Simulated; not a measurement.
# Dielectric response of KCl (001) films, part 2 of 5

Wanted: ε of rocksalt KCl (001) by finite fields on slabs, and the band edges against the vacuum where run.

Plane-wave DFT, LDA, built-in PAW.

So far, gap on the k-mesh (eV): step 2 (relaxing the film, 6 atoms, units 3) 4.86.

## (3) The relaxed film, single point, 6 atoms, units 3

The film was relaxed beforehand; a single point on the relaxed positions gives its levels and potential.

File input.yaml:

```yaml
crystal:
  lattice:
    - [4.44770165, 0.0, 0.0]
    - [0.0, 4.44770165, 0.0]
    - [0.0, 0.0, 24.29]
  atoms:
    - { symbol: K, position: [0.5, 0.5, 0.3771472091] }
    - { symbol: Cl, position: [0.0, 0.0, 0.3760695358] }
    - { symbol: K, position: [0.0, 0.0, 0.4999999917] }
    - { symbol: Cl, position: [0.5, 0.5, 0.5000000119] }
    - { symbol: K, position: [0.5, 0.5, 0.6228527777] }
    - { symbol: Cl, position: [0.0, 0.0, 0.6239304739] }
kpoints:
  mp_grid: { grid: [6, 6, 1] }
hamiltonian:
  xc: lda
scf:
  occupations: { method: fixed }
  convergence: { dr2_threshold: 1.0e-09 }
efield:
  axis: 3
  dipole_correction: true
  ramp_position: 0.97
  ramp_width: 0.06
output:
  eigenvalues: true
  write_potential: true
  write_density: true
  volumetric_format: npy
```

The run is started by

```sh
> dft run input.yaml --threads 4 --pin off --max-ram 12288MiB --backend cpu --events-out ev --progress --plain --runs-dir out
```

Numbers of over 12 decimals in the logs are rounded to 6 here.

Log:

```text
[...]
Crystal: 6 atoms, lattice volume = 480.506 Å³
Basis set: ecut = 420 eV, 9481 PW (Γ)
Bands: 30, of which v1, the nominal top of the filled ones, is band 24 counted from 1 (23 counted from 0)
Symmetry: 8 space group operations
k-points: 10 of 36
[...]
SCF iter   1: F=—  HF=-7632.340414 eV  |F-HF|=—  |Δ(HF+E_count)|=         —  Δρ=3.82e-3  dr2=7.18e-2  ethr=1.77e-3  p=-0.000 e·Å  D=-1.91e-7 V/Å  ΔV_dip=0.00 eV  dr2_dipole=1.91e-11  V_vac-E_F(+/−)=6.29/6.29 eV  ⟨swp⟩=5.7  Hψ=1170  notcnv=0  defer=35
[...]
SCF iter   8: F=-7632.317420 eV  HF=-7632.317420 eV  |F-HF|=1.55e-11  |Δ(HF+E_count)|=  1.86e-10  Δρ=1.69e-7  dr2=1.23e-10  ethr=2.08e-12  p=0.000 e·Å  D=2.03e-7 V/Å  ΔV_dip=-0.00 eV  dr2_dipole=1.28e-12  V_vac-E_F(+/−)=6.43/6.43 eV  ⟨swp⟩=12.5  Hψ=1370  notcnv=0
SCF 1 converged in 8 iterations: F = -7632.317420 eV  dr2 = 1.23e-10
[...]
SCF converged after 8 iterations
Free energy (F): -7632.317420 eV
[...]
Internal energy: -7632.317420 eV  (E = F + TS)
E sigma→0 (E₀):  -7632.317420 eV
Fermi energy:    -3.673850 eV
Dipole field:    D = -0.000001 V/Å  (p = -0.000002 e·Å, saw-weighted, corrected)
Work function:   Φ+ = 6.4323 eV   Φ− = 6.4322 eV
[...]
--- Band table (eV; the first three rows and the last of 10) ---
  k-point 0: bands = [... 20 lower, -3.7272, -3.7272, -3.6739, -3.6739, 1.1833, 1.6725, 2.4739, 2.5503, ... 2 higher]
  k-point 1: bands = [... 20 lower, -3.8832, -3.7822, -3.7544, -3.7393, 1.5731, 1.9442, 2.7093, 2.9160, ... 2 higher]
  k-point 2: bands = [... 20 lower, -3.9268, -3.8889, -3.8662, -3.8028, 2.4368, 2.5939, 3.2859, 3.6897, ... 2 higher]
  k-point 9: bands = [... 20 lower, -3.9616, -3.9616, -3.9342, -3.7193, 2.8272, 2.8272, 3.9046, 3.9046, ... 2 higher]
```

It took 4 s on 4 threads of Arm Neoverse V1, shared host; peak memory 0.7 GiB; 15 s of CPU time.

Reading the cycles: dr2 is the Hartree energy of the density residual (eV), the measure of convergence; HF is the Harris–Foulkes estimate of the energy, which meets the free energy F at convergence.

Numbers from this step:

| Quantity | Value |
| --- | --- |
| dipole along the normal | -2.07e-6 e·Å |

Running mean over 3.145 Å of the planar mean; the ramp of the sawtooth is left out. Table of electron's electrostatic potential energy less the highest filled level by z:

| z (Å) | electron's electrostatic potential energy less the highest filled level (eV) |
| --- | --- |
| 3 | 6.43 |
| 4 | 6.43 |
| 5 | 6.43 |
| 6 | 6.40 |
| 7 | 5.80 |
| 8 | 2.62 |
| 9 | 1.70 |
| 10 | 1.48 |
| 11 | 1.29 |
| 12 | 1.70 |
| 13 | 1.48 |
| 14 | 1.29 |
| 15 | 1.68 |
| 16 | 2.05 |
| 17 | 5.04 |
| 18 | 6.36 |
| 19 | 6.43 |
| 20 | 6.43 |
| 21 | 6.43 |

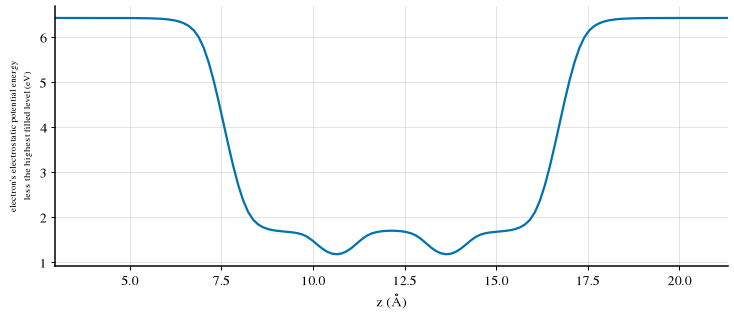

Electron's electrostatic potential energy less the highest filled level against z.

The gap is 4.86 eV, with the valence edge 6.43 eV and the conduction edge 1.58 eV under the upper vacuum level.

## (4) Single point, 6 atoms, units 3, field 0.1 V/Å

A sawtooth potential applies the field, turning back in the middle of the vacuum. With the dipole correction the typed value is the field outside the slab. The induced dipole is small, so the SCF threshold is tight.

Changes to input.yaml since step 3:

```diff
@@ -18,3 +18,3 @@
   occupations: { method: fixed }
-  convergence: { dr2_threshold: 1.0e-09 }
+  convergence: { dr2_threshold: 1.0e-10 }
 efield:
@@ -24,4 +24,4 @@
   ramp_width: 0.06
+  amplitude: 0.1
 output:
-  eigenvalues: true
   write_potential: true
```

Log:

```text
[...]
Crystal: 6 atoms, lattice volume = 480.506 Å³
Basis set: ecut = 420 eV, 9481 PW (Γ)
Bands: 30, of which v1, the nominal top of the filled ones, is band 24 counted from 1 (23 counted from 0)
Symmetry: 8 space group operations
k-points: 10 of 36
[...]
SCF iter   1: F=—  HF=-7633.656907 eV  |F-HF|=—  |Δ(HF+E_count)|=         —  Δρ=1.61e-2  dr2=3.60e0  ethr=3.10e-3  p=0.100 e·Å  D=3.76e-2 V/Å  ΔV_dip=-0.91 eV  dr2_dipole=1.47e-3  V_vac-E_F(+/−)=10.63/9.32 eV  ⟨swp⟩=5.6  Hψ=1133  notcnv=0  defer=35
[...]
SCF iter  10: F=-7632.320459 eV  HF=-7632.320459 eV  |F-HF|=5.73e-11  |Δ(HF+E_count)|=  3.14e-10  Δρ=1.76e-7  dr2=8.02e-11  ethr=1.00e-12  p=0.061 e·Å  D=2.29e-2 V/Å  ΔV_dip=-0.56 eV  dr2_dipole=3.80e-14  V_vac-E_F(+/−)=7.14/5.48 eV  ⟨swp⟩=14.8  Hψ=1406  notcnv=0
SCF 1 converged in 10 iterations: F = -7632.320459 eV  dr2 = 8.02e-11
[...]
SCF converged after 10 iterations
[...]
Free energy (F): -7632.320459 eV
[...]
Internal energy: -7632.320459 eV  (E = F + TS)
E sigma→0 (E₀):  -7632.320459 eV
Fermi energy:    -3.582800 eV
Dipole field:    D = 0.022887 V/Å  (p = 0.060774 e·Å, saw-weighted, corrected)
Work function:   not extracted (applied field tilts the vacuum); planar V_es + V_field profile in the machine report
[...]
--- Band table (eV; the first three rows and the last of 10) ---
  k-point 0: bands = [... 20 lower, -3.8103, -3.7372, -3.5828, -3.5828, 1.1218, 1.6882, 2.3535, 2.5384, ... 2 higher]
  k-point 1: bands = [... 20 lower, -3.8720, -3.7921, -3.7145, -3.6428, 1.4826, 1.9872, 2.6017, 2.8869, ... 2 higher]
  k-point 2: bands = [... 20 lower, -3.9944, -3.9688, -3.7580, -3.7413, 2.2602, 2.7317, 3.2363, 3.4991, ... 2 higher]
  k-point 9: bands = [... 20 lower, -3.9899, -3.9049, -3.9049, -3.6649, 2.8173, 2.8173, 3.8996, 3.8996, ... 2 higher]
```

Elapsed: 4.9 s, on 4 threads; peak memory 0.68 GiB.

This step gave:

- gap on the k-mesh: 4.705 eV
- dipole along the normal: 0.06077 e·Å

The dipole is 0.0608 e·Å, and the gap on the mesh 4.705 eV.

## (5) Single point, 6 atoms, units 3, field -0.1 V/Å

Changes to input.yaml since step 4:

```diff
@@ -24,3 +24,3 @@
   ramp_width: 0.06
-  amplitude: 0.1
+  amplitude: -0.1
 output:
```

Log:

```text
[...]
Crystal: 6 atoms, lattice volume = 480.506 Å³
Basis set: ecut = 420 eV, 9481 PW (Γ)
Bands: 30, of which v1, the nominal top of the filled ones, is band 24 counted from 1 (23 counted from 0)
Symmetry: 8 space group operations
k-points: 10 of 36
[...]
k-point 0: bands = [... 20 lower, -3.8103, -3.7372, -3.5828, -3.5828, 1.1218, 1.6882, 2.3535, 2.5384, ... 2 higher]
  k-point 1: bands = [... 20 lower, -3.8720, -3.7921, -3.7145, -3.6428, 1.4826, 1.9872, 2.6017, 2.8869, ... 2 higher]
  k-point 2: bands = [... 20 lower, -3.9944, -3.9688, -3.7580, -3.7413, 2.2602, 2.7317, 3.2363, 3.4991, ... 2 higher]
  k-point 9: bands = [... 20 lower, -3.9899, -3.9049, -3.9049, -3.6649, 2.8173, 2.8173, 3.8996, 3.8996, ... 2 higher]
[key lines of the parts left out:]
SCF converged after 10 iterations
Free energy (F): -7632.320459 eV
Fermi energy:    -3.582802 eV
Dipole field:    D = -0.022887 V/Å  (p = -0.060775 e·Å, saw-weighted, corrected)
```

Run time: 4.4 s. Hardware: 4 threads; peak memory 0.68 GiB; 17 s of CPU time.

The dipole is -0.0608 e·Å, and the gap on the mesh 4.705 eV.

## (6) Response with the atoms held, 6 atoms, units 3

This step: plane-wave DFT, LDA, built-in PAW; response to a field along the normal, atoms held.

The two fields give this film's response with the atoms held: the electronic part.

Numbers from this step:

| Property | Result |
| --- | --- |
| equivalent conductor thickness p/(ε₀AE) | 5.559 Å |
| distance between the outer atoms | 6.021 Å |
| thickness | 9.435 Å |

Local field over the applied field, running mean. From the potentials at -0.1 and 0.1 V/Å; running mean over 3.145 Å, taken twice. Table of local field over applied field by z:

| z (Å) | local field over applied field |
| --- | --- |
| 5 | 0.985 |
| 6 | 0.925 |
| 7 | 0.791 |
| 8 | 0.620 |
| 9 | 0.477 |
| 10 | 0.410 |
| 11 | 0.400 |
| 12 | 0.400 |
| 13 | 0.400 |
| 14 | 0.404 |
| 15 | 0.449 |
| 16 | 0.573 |
| 17 | 0.742 |
| 18 | 0.894 |
| 19 | 0.975 |
| 20 | 0.996 |

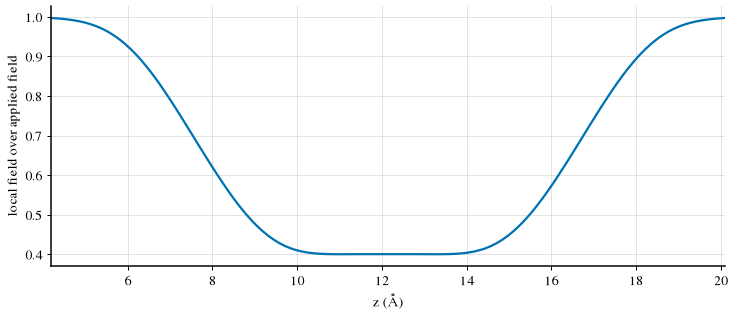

Local field over applied field, plotted against z.

The induced electron density oscillates, so the rows of the table below give means over windows of 1 Å about each position, cut where the curve ends. Its maxima inside the range that stand out by 2 % of the span (Å: e/Å³ per V/Å): 8.2: 0.00336, 11.3: 0.00295, 14.4: 0.00300. Its minima: 9.9: -0.00300, 13.0: -0.00295, 16.1: -0.00336.

Electrons, planar mean, per unit field. Table of induced electron density by z; means over each step:

| z (Å) | induced electron density (e/Å³ per V/Å) |
| --- | --- |
| 5 | 1.2e-5 |
| 6 | 1.1e-4 |
| 7 | 8.0e-4 |
| 8 | 0.00275 |
| 9 | 6.8e-4 |
| 10 | -0.00226 |
| 11 | 0.00153 |
| 12 | 6.4e-4 |
| 13 | -0.00220 |
| 14 | 0.00166 |
| 15 | 5.7e-4 |
| 16 | -0.00278 |
| 17 | -0.00128 |
| 18 | -2.1e-4 |
| 19 | -2.3e-5 |
| 20 | -3.2e-6 |

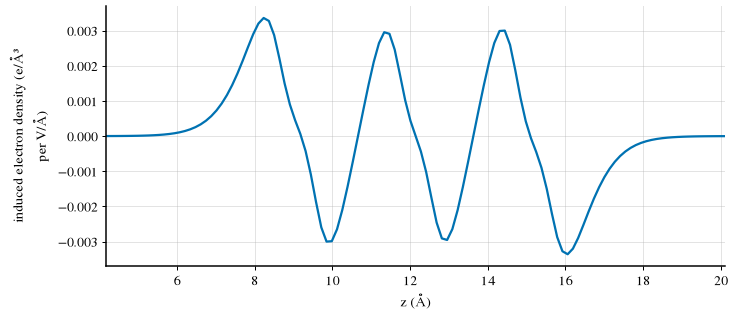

Induced electron density, plotted against z.

By hand: between -0.1 and 0.1 V/Å the dipole changes by 0.1215 e·Å, a slope of 0.6077 e·Å²/V. A perfect conductor of thickness t has p = ε₀AEt, so t = 180.95 × 0.6077 / 19.782 = 5.56 Å (e/ε₀ = 180.95 V·Å, A in Å²).

The induced dipole is that of a conductor 5.56 Å thick.

## (7) Relaxing in the field, 6 atoms, field 0.05 V/Å

This step: plane-wave DFT, LDA, built-in PAW.

Now the atoms may follow the field. A weak field makes forces of meV/Å to tens of meV/Å, so the force tolerance is set well below the usual one.

Changes to input.yaml since step 5:

```diff
@@ -24,3 +24,6 @@
   ramp_width: 0.06
-  amplitude: -0.1
+  amplitude: 0.05
+relax:
+  f_tol: 0.0006
+  max_steps: 70
 output:
```

Log:

```text
[...]
Crystal: 6 atoms, lattice volume = 480.506 Å³
Basis set: ecut = 420 eV, 9481 PW (Γ)
Bands: 30, of which v1, the nominal top of the filled ones, is band 24 counted from 1 (23 counted from 0)
Symmetry: 8 space group operations
k-points: 10 of 36
[...]
SCF iter   1: F=—  HF=-7633.653620 eV  |F-HF|=—  |Δ(HF+E_count)|=         —  Δρ=1.61e-2  dr2=3.59e0  ethr=3.10e-3  p=0.050 e·Å  D=1.88e-2 V/Å  ΔV_dip=-0.46 eV  dr2_dipole=3.67e-4  V_vac-E_F(+/−)=10.32/9.67 eV  ⟨swp⟩=5.5  Hψ=1171  notcnv=0  defer=35
[...]
SCF iter  10: F=-7632.318180 eV  HF=-7632.318180 eV  |F-HF|=6.64e-11  |Δ(HF+E_count)|=  2.86e-10  Δρ=1.77e-7  dr2=8.03e-11  ethr=1.00e-12  p=0.030 e·Å  D=1.14e-2 V/Å  ΔV_dip=-0.28 eV  dr2_dipole=7.40e-15  V_vac-E_F(+/−)=6.79/5.96 eV  ⟨swp⟩=6.1  Hψ=1488  notcnv=0
SCF 1 converged in 10 iterations: F = -7632.318180 eV  dr2 = 8.03e-11
[...]
relax step   1: F+E_penalty+E_count = -7632.31817963 eV  Δ(F+E_penalty+E_count) = +0.000e0 eV  max|allowed force component| = 2.366e-2 eV/Å  Δτ_max = 0.0000 Å  (10 SCF iters, accepted)
[...]
SCF iter   7: F=-7632.318470 eV  HF=-7632.318470 eV  |F-HF|=1.05e-10  |Δ(HF+E_count)|=  8.59e-10  Δρ=1.41e-7  dr2=6.29e-11  ethr=1.00e-12  p=0.045 e·Å  D=1.68e-2 V/Å  ΔV_dip=-0.41 eV  dr2_dipole=1.31e-13  V_vac-E_F(+/−)=6.75/6.05 eV  ⟨swp⟩=6.0  Hψ=1468  notcnv=0
SCF 2 converged in 7 iterations: F = -7632.318470 eV  dr2 = 6.29e-11
relax step   2: F+E_penalty+E_count = -7632.31847037 eV  Δ(F+E_penalty+E_count) = -2.907e-4 eV  max|allowed force component| = 6.679e-3 eV/Å  Δτ_max = 0.0090 Å  (7 SCF iters, accepted)
SCF iter   1: F=—  HF=-7632.318433 eV  |F-HF|=—  |Δ(HF+E_count)|=         —  Δρ=3.12e-5  dr2=1.82e-5  ethr=7.41e-7  p=0.045 e·Å  D=1.68e-2 V/Å  ΔV_dip=-0.41 eV  dr2_dipole=8.00e-7  V_vac-E_F(+/−)=6.75/6.05 eV  ⟨swp⟩=3.9  Hψ=745  notcnv=0  defer=40
[...]
SCF iter   6: F=-7632.318498 eV  HF=-7632.318498 eV  |F-HF|=3.46e-11  |Δ(HF+E_count)|=  1.92e-10  Δρ=1.05e-7  dr2=3.42e-11  ethr=1.00e-12  p=0.043 e·Å  D=1.62e-2 V/Å  ΔV_dip=-0.39 eV  dr2_dipole=1.03e-13  V_vac-E_F(+/−)=6.76/6.05 eV  ⟨swp⟩=6.0  Hψ=1357  notcnv=0
SCF 3 converged in 6 iterations: F = -7632.318498 eV  dr2 = 3.42e-11
relax step   3: F+E_penalty+E_count = -7632.31849783 eV  Δ(F+E_penalty+E_count) = -2.746e-5 eV  max|allowed force component| = 5.116e-4 eV/Å  Δτ_max = 0.0029 Å  (6 SCF iters, accepted)
NSCF: frozen V_eff on 10 k-points
[...]
SCF converged after 6 iterations
[...]
Free energy (F): -7632.318498 eV
[...]
Internal energy: -7632.318498 eV  (E = F + TS)
E sigma→0 (E₀):  -7632.318498 eV
Fermi energy:    -3.662553 eV
Dipole field:    D = 0.016246 V/Å  (p = 0.043140 e·Å, saw-weighted, corrected)
Work function:   not extracted (applied field tilts the vacuum); planar V_es + V_field profile in the machine report
[...]
--- Forces (eV/Å), atoms counted from 1 ---
  atom   1  K     -0.00000000     0.00000000    -0.00013960
  atom   2  Cl     0.00000000     0.00000000    -0.00002168
  atom   3  K     -0.00000000     0.00000000    -0.00029864
  atom   4  Cl    -0.00000000     0.00000000     0.00052432
  atom   5  K      0.00000000     0.00000000    -0.00004309
  atom   6  Cl    -0.00000000     0.00000000     0.00005472
  max |Σ_I F_I| component: 7.60e-5 eV/Å
--- Band table (eV; the first three rows and the last of 10) ---
  k-point 0: bands = [... 20 lower, -3.7391, -3.7391, -3.6626, -3.6626, 1.1772, 1.6731, 2.4546, 2.5488, ... 2 higher]
  k-point 1: bands = [... 20 lower, -3.8715, -3.7961, -3.7519, -3.7260, 1.5635, 1.9480, 2.6928, 2.9112, ... 2 higher]
  k-point 2: bands = [... 20 lower, -3.9320, -3.9086, -3.8472, -3.7978, 2.4093, 2.6162, 3.2792, 3.6456, ... 2 higher]
  k-point 9: bands = [... 20 lower, -3.9575, -3.9575, -3.9387, -3.7157, 2.8258, 2.8258, 3.9045, 3.9045, ... 2 higher]
--- Relaxed structure (3 steps of the walk, 3 accepted, 0 SCFs on fresh bases) ---
  F+E_penalty+E_count = -7632.31849783 eV   max|allowed force component| = 5.116e-4 eV/Å
  atoms:
    - { symbol: K, position: [0.5, 0.5, 0.377421] }
    - { symbol: Cl, position: [0, 0.0, 0.375786] }
    - { symbol: K, position: [0, 0.0, 0.500038] }
    - { symbol: Cl, position: [0.5, 0.5, 0.499988] }
    - { symbol: K, position: [0.5, 0.5, 0.623112] }
    - { symbol: Cl, position: [0, 0.0, 0.623655] }
```

Wall time 7.9 s (4 threads); peak memory 0.65 GiB.

Step by step:

| step | energy less that of the first step (eV) | largest force component (eV/Å) |
| --- | --- | --- |
| 1 | 0.0000 | 0.0237 |
| 2 | -0.0003 | 0.0067 |
| 3 | -0.0003 | 0.0005 |

Forces are held to the 8 operations that the run works with; a distortion that breaks them can't arise in this run.

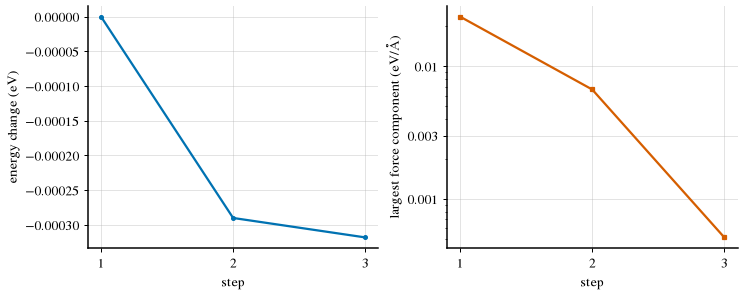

Energy and largest force along the relaxation.

The relaxed structure:

```xyz
6
Lattice="4.4477 0.0000 0.0000 0.0000 4.4477 0.0000 0.0000 0.0000 24.2900" Properties=species:S:1:pos:R:3
K     2.2239    2.2239    9.1676
Cl    0.0000    0.0000    9.1278
K     0.0000    0.0000   12.1459
Cl    2.2239    2.2239   12.1447
K     2.2239    2.2239   15.1354
Cl    0.0000    0.0000   15.1486
```

Numbers from this step:

```yaml
gap_on_the_k_mesh: 4.840 eV
dipole_along_the_normal: 0.04314 e·Å
```

The relaxation took 3 steps and lowered the energy by 3.2e-4 eV; the largest force on the free atoms ends at 5.1e-4 eV/Å.

The dipole is 0.0431 e·Å, and the gap on the mesh 4.840 eV.

## (8) Field on, atoms free, 6 atoms, field -0.05 V/Å

The opposite sign, again from the field-free geometry; the difference of the two cancels what relaxes without a field.

Changes to input.yaml since step 7:

```diff
@@ -24,3 +24,3 @@
   ramp_width: 0.06
-  amplitude: 0.05
+  amplitude: -0.05
 relax:
```

Log:

```text
[...]
Crystal: 6 atoms, lattice volume = 480.506 Å³
Basis set: ecut = 420 eV, 9481 PW (Γ)
Bands: 30, of which v1, the nominal top of the filled ones, is band 24 counted from 1 (23 counted from 0)
Symmetry: 8 space group operations
k-points: 10 of 36
[...]
--- Relaxed structure (3 steps of the walk, 3 accepted, 0 SCFs on fresh bases) ---
  F+E_penalty+E_count = -7632.31849783 eV   max|allowed force component| = 5.105e-4 eV/Å
  atoms:
    - { symbol: K, position: [0.5, 0.5, 0.376888] }
    - { symbol: Cl, position: [0, 0.0, 0.376345] }
    - { symbol: K, position: [0, 0.0, 0.499962] }
    - { symbol: Cl, position: [0.5, 0.5, 0.500012] }
    - { symbol: K, position: [0.5, 0.5, 0.622579] }
    - { symbol: Cl, position: [0, 0.0, 0.624214] }
[key lines of the parts left out:]
SCF converged after 6 iterations
Free energy (F): -7632.318498 eV
Fermi energy:    -3.662551 eV
Dipole field:    D = -0.016246 V/Å  (p = -0.043140 e·Å, saw-weighted, corrected)
```

Wall time 7.8 s (4 threads); peak memory 0.65 GiB; 30 s of CPU time.

Step by step:

| step | energy less that of the first step (eV) | largest force component (eV/Å) |
| --- | --- | --- |
| 1 | 0.0000 | 0.0237 |
| 2 | -0.0003 | 0.0067 |
| 3 | -0.0003 | 0.0005 |

The run keeps the 8 symmetry operations that it works with, so distortions that break them were not tested.

The relaxed structure:

```xyz
6
Lattice="4.4477 0.0000 0.0000 0.0000 4.4477 0.0000 0.0000 0.0000 24.2900" Properties=species:S:1:pos:R:3
K     2.2239    2.2239    9.1546
Cl    0.0000    0.0000    9.1414
K     0.0000    0.0000   12.1441
Cl    2.2239    2.2239   12.1453
K     2.2239    2.2239   15.1224
Cl    0.0000    0.0000   15.1622
```

The relaxation took 3 steps and lowered the energy by 3.2e-4 eV; the largest force on the free atoms ends at 5.1e-4 eV/Å.

The dipole is -0.0431 e·Å, and the gap on the mesh 4.840 eV.

## (9) Response with the atoms relaxed, 6 atoms, units 3

This step: plane-wave DFT, LDA, built-in PAW; response to a field along the normal, atoms relaxed.

The two relaxed runs give the static response.

This step gave:

| Item | Value |
| --- | --- |
| equivalent conductor thickness p/(ε₀AE) | 7.892 Å |

Local field over the applied field, running mean. From the potentials at -0.05 and 0.05 V/Å; running mean over 3.145 Å, taken twice. Table of local field over applied field by z:

| z (Å) | local field over applied field |
| --- | --- |
| 5 | 0.977 |
| 6 | 0.869 |
| 7 | 0.673 |
| 8 | 0.402 |
| 9 | 0.236 |
| 10 | 0.154 |
| 11 | 0.231 |
| 12 | 0.241 |
| 13 | 0.249 |
| 14 | 0.170 |
| 15 | 0.201 |
| 16 | 0.337 |
| 17 | 0.594 |
| 18 | 0.824 |
| 19 | 0.957 |
| 20 | 0.996 |

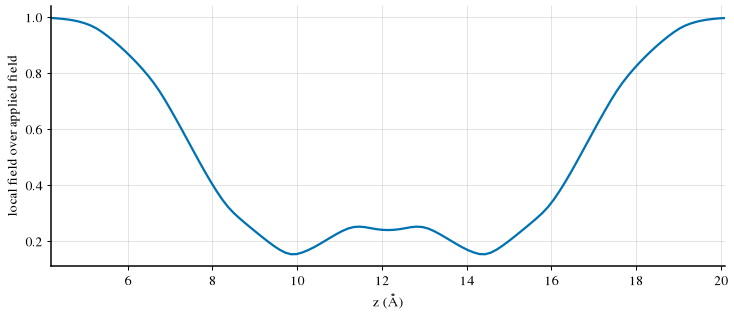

Local field over applied field, plotted against z.

The induced dipole is that of a conductor 7.89 Å thick.

(Part 2 of 5 ends here.)

[Logs are printed without paths, hosts, clocks, repeated set-up lines and the standing remarks that a program may print on its own settings, such as how far it seeks lower states.]

[Hosts, paths, dates, database ids (printed as entryN), source tags and the programs' standing remarks are cut or masked in the printed files.]

[Maps of the electrostatic potential energy from the program leave out the sawtooth potential of an applied field or a dipole correction, so their vacuum need not be flat; planar profiles and work functions include it.]
